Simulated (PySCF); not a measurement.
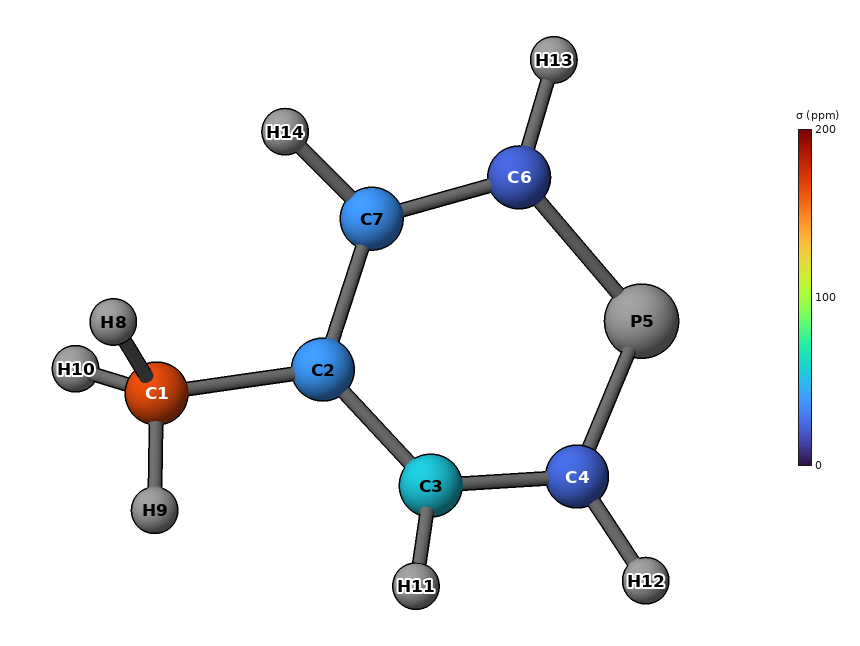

Atoms are coloured by their isotropic NMR shieldings (C only, the others grey). Geometry: a frame of a GFN2-xTB molecular-dynamics simulation, not a minimum. Level of theory: GIAO PBE0/pcSseg-1 NMR shielding, non-relativistic, gas phase (PySCF 2.14.0).

List the isotropic NMR shieldings of the C atoms.

| atom | σ (ppm) |
| --- | --- |
| C1 | 163.9 |
| C2 | 40.2 |
| C3 | 55.1 |
| C4 | 25.4 |
| C6 | 24.1 |
| C7 | 39.5 |

The PBE0/pcSseg-1 NMR shielding run behind this (14 atoms in its input) took 54 s of wall time on one thread (processor not recorded).
